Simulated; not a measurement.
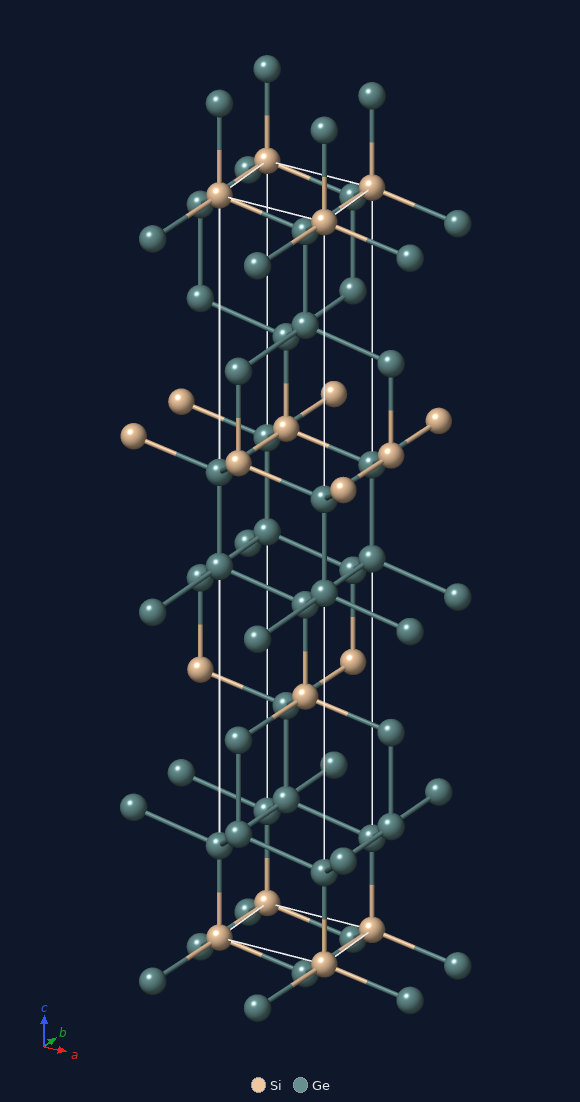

Ball-and-stick representation of a periodic structure, projected slightly off an axis. Atoms at the boundary of the conventional unit cell (the box) are drawn once for each face, edge or corner they touch. Neighbours across the faces are drawn wherever a bond reaches them.

SiGe$_{3}$, space group R3m (No. 160), a = 3.968 Å, b = 3.968 Å, c = 19.402 Å, α = 90.00°, β = 90.00°, γ = 120.00°. Starting structure: a structure type filled with these elements by a generator (whether the compound takes this form wasn't checked). Earlier steps of the study, as a rule a relaxation of our own, may have changed the cell and positions, so they can lie some per cent off the listed ones. A calculation with the program used it as input.

This one geometry was computed with an electronic-structure code (DFT, plane waves, PAW) at three levels of theory: PBE, PBE with spin-orbit coupling and r2SCAN. It was relaxed beforehand with r2SCAN.

Q: Which level gives the highest pressure at this volume, and what does that say about its equilibrium volume?

A: Highest: PBE (2.7 GPa) and PBE with spin-orbit coupling (2.6 GPa), which points to the largest equilibrium volume. Lowest, with the smallest volume: r2SCAN (0.0 GPa). Levels within 0.5 GPa of each other can't be told apart.

Q: How does the band gap change with the level of theory?

A: PBE with spin-orbit coupling: a gap of 0.30 eV, indirect, though the smallest direct gap is only 6 meV larger; PBE: a gap of 0.38 eV, indirect, though the smallest direct gap is only 5 meV larger; r2SCAN: a gap of 0.65 eV, indirect.

Q: Collect the results in a table.

A:
| level | cutoff (eV) | k-mesh of the run's cell | gap (eV) | pressure (GPa) |
| --- | --- | --- | --- | --- |
| PBE | 420 | 8×8×8 | 0.38 | 2.7 |
| PBE with spin-orbit coupling | 420 | 8×8×8 | 0.30 | 2.6 |
| r2SCAN | 500 | 8×8×8 | 0.65 | 0.0 |

Gaps are taken on the k-mesh, the band path or extra points of each run.

Time and hardware: 3 timed runs behind this (inputs of 4 atoms) took 9.6 to 45 s of wall time each, on 2 threads of Arm Neoverse V2. For example: PBE band structure, 9.6 s; r2SCAN single point, 23 s. Launch command: `dft run input.yaml --threads 2 --pin off --max-ram 2211MiB --backend cpu --events-out ev --progress --plain --runs-dir out`. This isn't a like-for-like benchmark. The hosts were shared, so the times are rough. The program was a development build.
